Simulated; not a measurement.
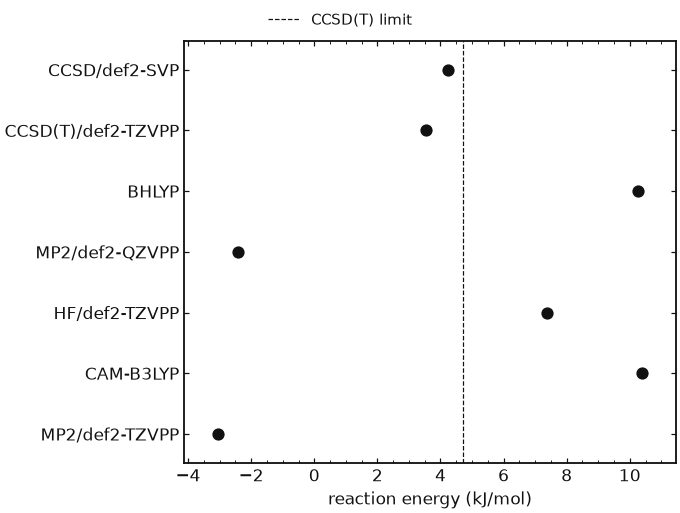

Electronic reaction energy of BGeH₅O ([BH2][GeH2][OH]) + CH₃Cl (CCl) → CH₅ClGeO ([OH][GeH2][CH2]Cl) + BH₃ (B) (SMILES in brackets) at several levels (functionals in def2-TZVPP unless a basis is named), isolated molecules at PBE0-D4 triple-zeta geometries, minima by their frequencies, no zero-point or thermal terms. The line is frozen-core CCSD(T) at the basis limit (MP2 extrapolated from triple and quadruple zeta, plus CCSD(T) less MP2 in a smaller set). The distance of CCSD/def2-SVP, CCSD(T)/def2-TZVPP, MP2/def2-QZVPP and MP2/def2-TZVPP to the limit includes basis error.

What range do the values span, the line included?

From −3.0 kJ/mol (MP2/def2-TZVPP) to 10.4 kJ/mol (CAM-B3LYP).

What do zero-point energy and temperature add?

Zero-point change −6.9 kJ/mol; at 298.15 K and 1 bar the CCSD(T) limit plus thermal terms gives an enthalpy of reaction of −1.1 and a free energy of 4.2 kJ/mol (harmonic PBE0-D4 modes, ideal gas).

Caveats: no scalar relativity up to krypton; outer-core shells are correlated without core-valence functions, which makes the correlated values less sure; one conformer of each flexible molecule.
